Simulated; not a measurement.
## Nudged elastic band, with input and output: BNH$_{4}$

- system: BNH$_{4}$
- method: RKS CAM-B3LYP-D4/def2-SVPD

It belongs to a series of runs on one base structure; here: band between the two ends. Figures and captions count atoms from 1; the log counts them from 0 in places.

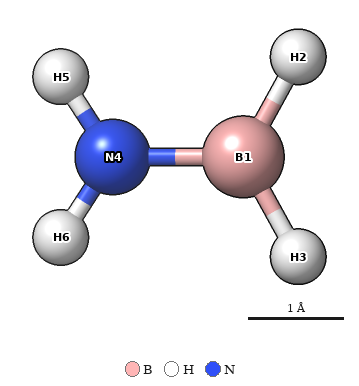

*The structure as given in the input (ball-and-stick view, seen on its broad side; atoms are numbered from 1 in the order of the input).*

Bond lengths as drawn: B–H 1.20 Å, B–N 1.39 Å and H–N 1.01 Å.

Key numbers:

```tsv
quantity	value
outcome	converged
highest image above the start	4.183 eV
highest image above the end	0.578 eV
hardware	2 threads of AMD EPYC (Zen 5), 32 GiB of memory available, shared host
wall time	59 s (CPU time 1.8 min)
peak memory	0.17 GiB
```

Remarks:

Whether the highest image is a saddle point, and of what order, was not checked.

Input:
```yaml
crystal:
  periodic: [false, false, false]
  atoms:
    - { symbol: B, position_ang: [0.141059, -8.3e-05, 0.081444] }
    - { symbol: H, position_ang: [0.186629, -0.508234, 1.171002] }
    - { symbol: H, position_ang: [1.107457, 0.508259, -0.423626] }
    - { symbol: "N", position_ang: [-1.060229, -0.000115, -0.61225] }
    - { symbol: H, position_ang: [-1.908943, -0.408762, -0.246538] }
    - { symbol: H, position_ang: [-1.167874, 0.408935, -1.529932] }
basis:
  gaussian: { orbitals: def2-SVPD }
hamiltonian:
  xc: cam_b3lyp
  dispersion: d4
neb:
  order_check: false
  images: 5
  f_tol: 0.03
  max_iterations: 60
  final_atoms:
    - { symbol: B, position_ang: [-2.43252951, 0.51196698, 0.09916438] }
    - { symbol: H, position_ang: [1.37977861, -0.61835192, 0.76160945] }
    - { symbol: H, position_ang: [1.68127186, -0.0547302, 0.3466289] }
    - { symbol: "N", position_ang: [-1.38632944, 0.15062284, -0.70746224] }
    - { symbol: H, position_ang: [-0.4451911, 0.00215768, -0.3527646] }
    - { symbol: H, position_ang: [-1.49890142, 0.00833463, -1.70707589] }
  initial_path:
    images:
      - { positions_ang: [[0.141059, -8.3e-05, 0.081444], [0.186629, -0.508234, 1.171002], [1.107457, 0.508259, -0.423626], [-1.060229, -0.000115, -0.61225], [-1.908943, -0.408762, -0.246538], [-1.167874, 0.408935, -1.529932]] }
      - { positions_ang: [[0.09403505, -5.914e-05, 0.05430331], [0.41511087, -0.31237543, 1.14051101], [1.19525044, 0.3123718, -0.21050971], [-1.15424443, -7.111e-05, -0.66651435], [-1.96354408, -0.51925449, -0.35431921], [-1.28850886, 0.51938838, -1.52337105]] }
      - { positions_ang: [[0.04701111, -3.529e-05, 0.02716263], [0.64359275, -0.11651687, 1.11002002], [1.28304389, 0.11648459, 0.00260658], [-1.24825987, -2.722e-05, -0.72077871], [-2.01814515, -0.62974698, -0.46210042], [-1.40914372, 0.62984177, -1.5168101]] }
      - { positions_ang: [[-1.284e-05, -1.143e-05, 2.194e-05], [0.87207462, 0.0793417, 1.07952903], [1.37083733, -0.07940261, 0.21572287], [-1.3422753, 1.666e-05, -0.77504306], [-2.07274623, -0.74023947, -0.56988163], [-1.52977858, 0.74029515, -1.51024916]] }
      - { positions_ang: [[-0.81085173, 0.17064804, 0.03306942], [1.04130929, -0.15322284, 0.97355584], [1.47431551, -0.07117848, 0.25935821], [-1.35696002, 0.05021872, -0.75251612], [-1.53022785, -0.49277375, -0.49750929], [-1.51948619, 0.49630831, -1.57585807]] }
      - { positions_ang: [[-1.62169062, 0.34130751, 0.0661169], [1.21054395, -0.38578738, 0.86758264], [1.57779368, -0.06295434, 0.30299355], [-1.37164473, 0.10042078, -0.72998918], [-0.98770948, -0.24530804, -0.42513694], [-1.50919381, 0.25232147, -1.64146698]] }
      - { positions_ang: [[-2.43252951, 0.51196698, 0.09916438], [1.37977861, -0.61835192, 0.76160945], [1.68127186, -0.0547302, 0.3466289], [-1.38632944, 0.15062284, -0.70746224], [-0.4451911, 0.00215768, -0.3527646], [-1.49890142, 0.00833463, -1.70707589]] }
```

Launched with:
```bash
dft run input.yaml --threads 2 --pin off --max-ram 3072MiB --backend cpu --events-out ev --progress --plain --runs-dir out
```

The program's output:
```
Engine: dft, x86_64-unknown-linux-gnu
Functional definition: CAM-B3LYP
  parameter alpha = 0.19
  parameter beta = 0.46
  parameter omega = 0.33/bohr
  parameter ac = 0.81
  exchange = (1 - alpha - beta)*b88_x + beta*b88_x_sr(omega) + alpha*exact_x + beta*exact_x_lr(omega)
  correlation = (1 - ac)*vwn5_c + ac*lyp_c
590 factors; their error is unknown
308 factors; integrals over basis functions are off by at most 1.1e-6 eV
mean field evaluation 1: about -2226.1642 eV, gradient 4.2e1 eV
mean field evaluation 2: about -2225.1496 eV, gradient 4.7e1 eV
mean field evaluation 4: about -2229.6791 eV, gradient 9.1e-1 eV
mean field evaluation 8: about -2229.6717 eV, gradient 1.4e-1 eV
mean field -2229.67169624 eV, -81.9389235110 hartree, gradient 1.5e-5 eV, S^2 0.000000; 0 other end points of the search recorded, 0 dependent functions left out
the calculation of the forces begins
reference -2229.67179219 eV, -81.9389270372 hartree; 8, 8 occupied and 64, 64 virtual orbitals, 590 factors
590 factors; their error is unknown
308 factors; integrals over basis functions are off by at most 1.9e-6 eV
mean field evaluation 16: about -2221.1854 eV, gradient 4.9e1 eV
mean field -2226.06455357 eV, -81.8063634628 hartree, gradient 5.7e-6 eV, S^2 0.000000; 0 other end points of the search recorded, 0 dependent functions left out
[... from here on the field's lines of each further geometry are left out, up to the last ...]
NEB iter   1: max|band force component| = 1.407e2 eV/Å  barrier→ = 33.1916 eV  barrier← = 29.5868 eV  Δτ_max = 0.1953 Å  (174 SCF iters)
NEB iter   2: max|band force component| = 7.142e1 eV/Å  barrier→ = 16.2113 eV  barrier← = 12.6065 eV  Δτ_max = 0.2000 Å  (166 SCF iters)
NEB iter   3: max|band force component| = 3.010e1 eV/Å  barrier→ = 8.4432 eV  barrier← = 4.8384 eV  Δτ_max = 0.1945 Å  (169 SCF iters)
NEB iter   4: max|band force component| = 1.334e1 eV/Å  barrier→ = 5.5126 eV  barrier← = 1.9077 eV  Δτ_max = 0.1980 Å  (167 SCF iters)
NEB iter   5: max|band force component| = 4.744e0 eV/Å  barrier→ = 4.7068 eV  barrier← = 1.1020 eV  Δτ_max = 0.2000 Å  (167 SCF iters)
NEB iter   6: max|band force component| = 4.757e0 eV/Å  barrier→ = 4.7263 eV  barrier← = 1.1215 eV  Δτ_max = 0.1991 Å  (160 SCF iters)
NEB iter   7: max|band force component| = 3.405e0 eV/Å  barrier→ = 4.5038 eV  barrier← = 0.8990 eV  Δτ_max = 0.2000 Å  (158 SCF iters)
NEB iter   8: max|band force component| = 7.567e0 eV/Å  barrier→ = 4.8949 eV  barrier← = 1.2900 eV  Δτ_max = 0.0997 Å  (157 SCF iters)
NEB iter   9: max|band force component| = 1.760e0 eV/Å  barrier→ = 4.3798 eV  barrier← = 0.7750 eV  Δτ_max = 0.1985 Å  (156 SCF iters)
NEB iter  10: max|band force component| = 1.232e0 eV/Å  barrier→ = 4.1626 eV  barrier← = 0.5578 eV  Δτ_max = 0.2000 Å  (164 SCF iters)
NEB iter  11: max|band force component| = 8.166e-1 eV/Å  barrier→ = 3.8822 eV  barrier← = 0.2774 eV  Δτ_max = 0.2000 Å  (174 SCF iters)
NEB iter  12: max|band force component| = 1.443e0 eV/Å  barrier→ = 4.3636 eV  barrier← = 0.7588 eV  Δτ_max = 0.1016 Å  (164 SCF iters)
NEB iter  13: max|band force component| = 8.319e-1 eV/Å  barrier→ = 4.3474 eV  barrier← = 0.7425 eV  Δτ_max = 0.0984 Å  (156 SCF iters)
NEB iter  14: max|band force component| = 1.699e0 eV/Å  barrier→ = 4.3108 eV  barrier← = 0.7059 eV  CI = image 1  Δτ_max = 0.1001 Å  (148 SCF iters)
NEB iter  15: max|band force component| = 1.116e0 eV/Å  barrier→ = 4.4276 eV  barrier← = 0.8228 eV  CI = image 1  Δτ_max = 0.2000 Å  (156 SCF iters)
NEB iter  16: max|band force component| = 9.698e-1 eV/Å  barrier→ = 4.3546 eV  barrier← = 0.7498 eV  CI = image 1  Δτ_max = 0.1192 Å  (160 SCF iters)
NEB iter  17: max|band force component| = 8.355e-1 eV/Å  barrier→ = 4.2745 eV  barrier← = 0.6697 eV  CI = image 1  Δτ_max = 0.0599 Å  (147 SCF iters)
NEB iter  18: max|band force component| = 5.515e-1 eV/Å  barrier→ = 4.2180 eV  barrier← = 0.6132 eV  CI = image 1  Δτ_max = 0.1149 Å  (146 SCF iters)
NEB iter  19: max|band force component| = 1.587e0 eV/Å  barrier→ = 4.1860 eV  barrier← = 0.5812 eV  CI = image 1  Δτ_max = 0.0619 Å  (150 SCF iters)
NEB iter  20: max|band force component| = 3.464e-1 eV/Å  barrier→ = 4.1839 eV  barrier← = 0.5791 eV  CI = image 1  Δτ_max = 0.0609 Å  (147 SCF iters)
NEB iter  21: max|band force component| = 1.665e-1 eV/Å  barrier→ = 4.1830 eV  barrier← = 0.5782 eV  CI = image 1  Δτ_max = 0.0158 Å  (148 SCF iters)
NEB iter  22: max|band force component| = 1.094e-1 eV/Å  barrier→ = 4.1828 eV  barrier← = 0.5780 eV  CI = image 1  Δτ_max = 0.0430 Å  (146 SCF iters)
NEB iter  23: max|band force component| = 1.669e-1 eV/Å  barrier→ = 4.1828 eV  barrier← = 0.5780 eV  CI = image 1  Δτ_max = 0.0215 Å  (137 SCF iters)
NEB iter  24: max|band force component| = 7.407e-2 eV/Å  barrier→ = 4.1828 eV  barrier← = 0.5779 eV  CI = image 1  Δτ_max = 0.0431 Å  (139 SCF iters)
NEB iter  25: max|band force component| = 6.819e-2 eV/Å  barrier→ = 4.1828 eV  barrier← = 0.5780 eV  CI = image 1  Δτ_max = 0.0314 Å  (138 SCF iters)
NEB iter  26: max|band force component| = 5.801e-2 eV/Å  barrier→ = 4.1828 eV  barrier← = 0.5780 eV  CI = image 1  Δτ_max = 0.0432 Å  (141 SCF iters)
NEB iter  27: max|band force component| = 2.925e-1 eV/Å  barrier→ = 4.1828 eV  barrier← = 0.5780 eV  CI = image 1  Δτ_max = 0.0216 Å  (138 SCF iters)
NEB iter  28: max|band force component| = 6.192e-2 eV/Å  barrier→ = 4.1828 eV  barrier← = 0.5780 eV  CI = image 1  Δτ_max = 0.0427 Å  (136 SCF iters)
NEB iter  29: max|band force component| = 1.121e-1 eV/Å  barrier→ = 4.1828 eV  barrier← = 0.5780 eV  CI = image 1  Δτ_max = 0.0216 Å  (135 SCF iters)
NEB iter  30: max|band force component| = 5.699e-2 eV/Å  barrier→ = 4.1828 eV  barrier← = 0.5780 eV  CI = image 1  Δτ_max = 0.0240 Å  (136 SCF iters)
NEB iter  31: max|band force component| = 3.148e-2 eV/Å  barrier→ = 4.1828 eV  barrier← = 0.5780 eV  CI = image 1  Δτ_max = 0.0431 Å  (131 SCF iters)
NEB iter  32: max|band force component| = 3.068e-1 eV/Å  barrier→ = 4.1828 eV  barrier← = 0.5780 eV  CI = image 1  Δτ_max = 0.0215 Å  (132 SCF iters)
NEB iter  33: max|band force component| = 1.335e-1 eV/Å  barrier→ = 4.1828 eV  barrier← = 0.5780 eV  CI = image 1  Δτ_max = 0.0428 Å  (132 SCF iters)
NEB iter  34: max|band force component| = 5.117e-2 eV/Å  barrier→ = 4.1828 eV  barrier← = 0.5780 eV  CI = image 1  Δτ_max = 0.0858 Å  (131 SCF iters)
NEB iter  35: max|band force component| = 1.263e-1 eV/Å  barrier→ = 4.1828 eV  barrier← = 0.5780 eV  CI = image 1  Δτ_max = 0.0401 Å  (128 SCF iters)
NEB iter  36: max|band force component| = 4.542e-2 eV/Å  barrier→ = 4.1828 eV  barrier← = 0.5780 eV  CI = image 1  Δτ_max = 0.0177 Å  (134 SCF iters)
NEB iter  37: max|band force component| = 3.013e-2 eV/Å  barrier→ = 4.1828 eV  barrier← = 0.5780 eV  CI = image 1  Δτ_max = 0.0182 Å  (132 SCF iters)
the calculation of the forces begins
reference -2226.04417886 eV, -81.8056147060 hartree; 8, 8 occupied and 64, 64 virtual orbitals, 590 factors
590 factors; their error is unknown
308 factors; integrals over basis functions are off by at most 1.2e-6 eV
mean field evaluation 1472: about -2225.4774 eV, gradient 1.0e-3 eV
mean field -2225.47739086 eV, -81.7847856315 hartree, gradient 8.5e-5 eV, S^2 0.000000; 1 other end points of the search recorded, 0 dependent functions left out
the calculation of the forces begins
reference -2225.47749603 eV, -81.7847894962 hartree; 8, 8 occupied and 64, 64 virtual orbitals, 590 factors
NEB iter  38: max|band force component| = 1.734e-2 eV/Å  barrier→ = 4.1828 eV  barrier← = 0.5780 eV  CI = image 1  Δτ_max = 0.0000 Å  (251 SCF iters)
```

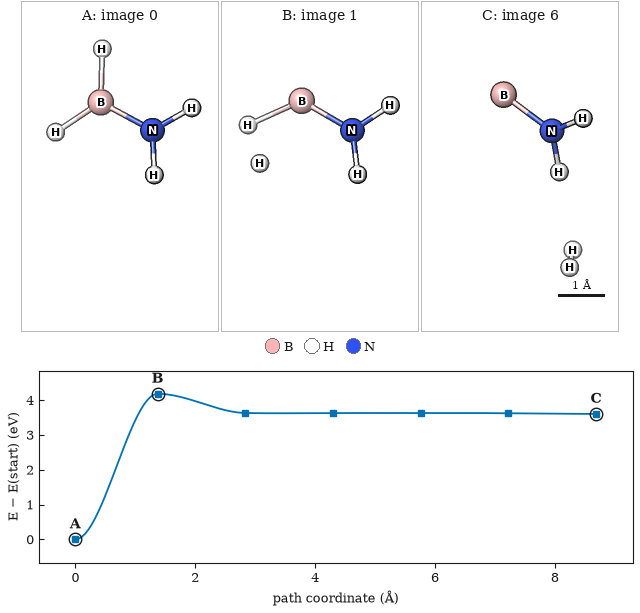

*Images of the last band (counted from 0; ball-and-stick, seen at a tilt) above the energy along the path; the line is a cubic interpolation that uses the forces.*

The highest image is number 1, 4.183 eV above the start and 0.578 eV above the end (the climbing image); the end lies 3.605 eV above the start. The path is 8.69 Å long. The band converged in 38 iterations.

```
Total energy: -2225.52571899 eV, -81.7865616573 hartree
Atom 0 at    -0.385469    -0.322371     0.522775 Å, force    -0.000004     0.000012    -0.000030 eV/Å
Atom 1 at     0.894439    -0.052675     0.687338 Å, force    -0.000010    -0.000003     0.000011 eV/Å
Atom 2 at     0.980240     0.332721    -0.148138 Å, force    -0.000001    -0.000001    -0.000008 eV/Å
Atom 3 at    -1.159974    -0.044239    -0.593891 Å, force     0.000018    -0.000009     0.000038 eV/Å
Atom 4 at    -2.133986    -0.315510    -0.566950 Å, force     0.000002    -0.000008    -0.000003 eV/Å
Atom 5 at    -0.897150     0.402074    -1.461034 Å, force    -0.000005     0.000009    -0.000008 eV/Å
Dipole moment:    -0.117612     0.226768    -0.594841 e Å
this run last wrote the band of iteration 38 to [file]
```

The last band as extended XYZ (Å, eV, eV/Å):
```
6
Properties=species:S:1:pos:R:3:forces:R:3 image=0 energy=-2229.70838
B     0.1411   -0.0001    0.0814    0.0002   0.0006   0.0005
H     0.1866   -0.5082    1.1710    0.0010  -0.0010   0.0025
H     1.1075    0.5083   -0.4236    0.0027   0.0004  -0.0007
N    -1.0602   -0.0001   -0.6122   -0.0072   0.0006  -0.0037
H    -1.9089   -0.4088   -0.2465    0.0020  -0.0002   0.0001
H    -1.1679    0.4089   -1.5299    0.0013  -0.0004   0.0013
6
Properties=species:S:1:pos:R:3:forces:R:3 image=1 energy=-2225.52561
B    -0.3855   -0.3224    0.5228    0.0000   0.0000   0.0000
H     0.8944   -0.0527    0.6873    0.0000   0.0000   0.0000
H     0.9802    0.3327   -0.1481    0.0000   0.0000   0.0000
N    -1.1600   -0.0442   -0.5939    0.0000   0.0000   0.0000
H    -2.1340   -0.3155   -0.5669    0.0000   0.0000   0.0000
H    -0.8972    0.4021   -1.4610    0.0000   0.0000   0.0000
6
Properties=species:S:1:pos:R:3:forces:R:3 image=2 energy=-2226.07625
B    -1.2249   -0.3833    0.7768   -0.0322  -0.0078   0.0095
H     1.3872    0.1384    0.4730    0.0213   0.0065  -0.0110
H     1.7878    0.3568   -0.1397    0.0309   0.0054  -0.0002
N    -1.4786   -0.1087   -0.5420   -0.0230  -0.0058   0.0052
H    -2.4143   -0.1806   -0.9301   -0.0063   0.0023  -0.0122
H    -0.7592    0.1773   -1.1980    0.0093  -0.0006   0.0087
6
Properties=species:S:1:pos:R:3:forces:R:3 image=3 energy=-2226.07792
B    -1.2394    0.0992    0.4878    0.0009   0.0027  -0.0028
H     1.7884    0.0351    0.7624    0.0009  -0.0001   0.0002
H     2.5029    0.0162    0.4916    0.0009   0.0009   0.0010
N    -1.7767   -0.0169   -0.7672   -0.0005  -0.0137   0.0029
H    -2.6576   -0.4920   -0.9414   -0.0020   0.0064  -0.0010
H    -1.3195    0.3585   -1.5931   -0.0003   0.0038  -0.0002
6
Properties=species:S:1:pos:R:3:forces:R:3 image=4 energy=-2226.07702
B    -1.2372    0.6331    0.2661   -0.0012   0.0055  -0.0074
H     1.6922   -0.0161    0.9284    0.0006   0.0000  -0.0001
H     2.3597   -0.3747    0.8297    0.0018   0.0003   0.0020
N    -1.7141    0.0709   -0.8888    0.0039  -0.0108   0.0111
H    -1.7630   -0.9357   -1.0182   -0.0041  -0.0006  -0.0068
H    -2.0395    0.6226   -1.6771   -0.0011   0.0056   0.0012
6
Properties=species:S:1:pos:R:3:forces:R:3 image=5 energy=-2226.08419
B    -1.7502    0.6418    0.3653   -0.0020   0.0017  -0.0043
H     1.3187   -0.0349    0.9804   -0.0044  -0.0015  -0.0013
H     1.8328   -0.4770    0.6305   -0.0049  -0.0027  -0.0053
N    -1.4503    0.0977   -0.8559   -0.0039   0.0089   0.0191
H    -0.6248   -0.4759   -1.0025    0.0081   0.0062  -0.0070
H    -2.0281    0.2483   -1.6777    0.0071  -0.0126  -0.0012
6
Properties=species:S:1:pos:R:3:forces:R:3 image=6 energy=-2226.10357
B    -2.4325    0.5120    0.0992    0.0011  -0.0003  -0.0016
H     1.3798   -0.6184    0.7616    0.0010  -0.0001  -0.0015
H     1.6813   -0.0547    0.3466    0.0001   0.0000   0.0008
N    -1.3863    0.1506   -0.7075   -0.0047   0.0021  -0.0003
H    -0.4452    0.0022   -0.3528    0.0010  -0.0009   0.0014
H    -1.4989    0.0083   -1.7071    0.0015  -0.0007   0.0012
```
